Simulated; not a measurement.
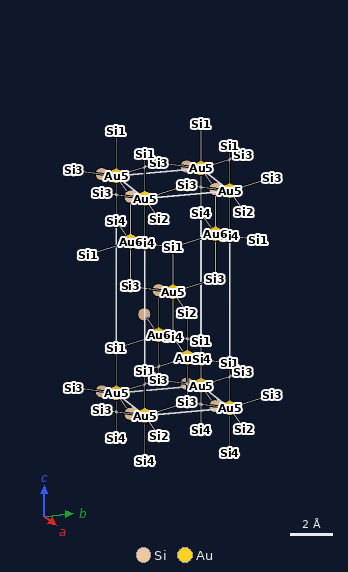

This is the input geometry for a relaxation of solid Si2Au (built on the anatase_141 type) (coarse preliminary run). The picture is a ball-and-stick view of the conventional cell (2 times the calculation's cell), seen slightly off an axis. Lengths and directions refer to the drawn axes.

Case: anatase type (I4_1/amd, No. 141).

The calculation used an electronic-structure code, DFT PBE, scalar-relativistic, plane waves, PAW.

Input file:
```yaml
crystal:
  lattice:
    - [-2.1556146104, 2.1556146104, 5.4183665531]
    - [2.1556146104, -2.1556146104, 5.4183665531]
    - [2.1556146104, 2.1556146104, -5.4183665531]
  atoms:
    - { symbol: Si, position: [0.2066, 0.2066, 0.0] }
    - { symbol: Si, position: [0.9566, 0.4566, 0.5] }
    - { symbol: Si, position: [0.5434, 0.0434, 0.5] }
    - { symbol: Si, position: [0.7934, 0.7934, 0.0] }
    - { symbol: Au, position: [0.0, 0.0, 0.0] }
    - { symbol: Au, position: [0.75, 0.25, 0.5] }
basis:
  ecutwfc: 420
kpoints:
  mp_grid: { grid: [6, 6, 6] }
hamiltonian:
  xc: pbe
scf:
  occupations: { method: gaussian, width: 0.1 }
  lower_state_search: "off"
output:
  forces: true
  stress: true
  eigenvalues: true
relax:
  adjacent_minimum: "off"
  f_tol: 0.04
  max_steps: 70
  cell: { stress_tol: 0.4 }
```

Command:
```bash
dft run input.yaml --threads 1 --pin off --max-ram 2560MiB --backend cpu --events-out ev --progress --plain --runs-dir out
```

### Predict the outcome.

The energy falls by 1046 meV per atom in 11 accepted moves (14 points after the start). Largest force component: 2.3 eV/Å at the start, 0.012 eV/Å at the end. Pressure: 58.36 GPa at the start and 0.11 GPa at the end. The line search rejected the trial step at point 12 of the run, counted from 0. The SCF was repeated twice at an unchanged geometry on a basis and grid sized afresh for the cell, which shifted the energy by 27.0 meV per atom at most. The largest moves relative to the cell, 0.55 Å, are those of Si1, Si2, Si3 and Si4. Si4 goes along +c. Au stays in place. The drawn cell changes as follows: a = b 4.311 → 4.390 Å (+1.8 %), c 10.837 → 15.160 Å (+39.9 %); the volume changes by +45.1 %. Among the contacts that change: Si1–Au5 2.239 → 2.581 Å, Si1–Au6 2.206 → 2.506 Å. Among the angles between lasting bonds that change: Au6–Si4–Au6 155.4° → 122.3°, Si2–Au5–Si2 155.4° → 122.3°, Si1–Au5–Si3 77.7° → 61.2°. The space group stays I4_1/amd (No. 141).

The structure at the end:

```
Si Au
1.0
    -2.19506    2.19506    7.57988
     2.19506   -2.19506    7.57988
     2.19506    2.19506   -7.57988
Si Au
4 2
Direct
  0.17024 0.17024 0.00000
  0.92024 0.42024 0.50000
  0.57975 0.07975 0.50000
  0.82975 0.82975 0.00000
  0.00000 0.00000 0.00000
  0.75000 0.25000 0.50000
```

After the run, drawn alike:

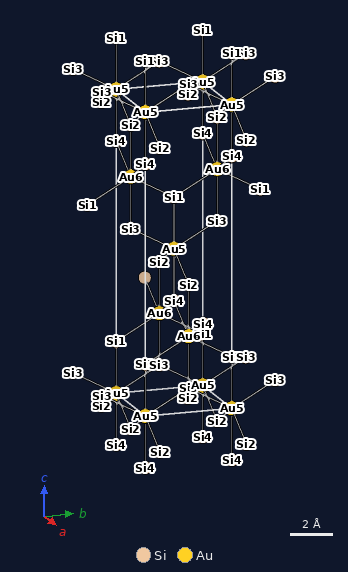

Time and hardware: the PBE cell relaxation behind this (6 atoms in its input) took 2 min on one thread of Arm Neoverse V2, with a peak memory of 0.43 GiB. The host was shared with other jobs. The program was a development build.
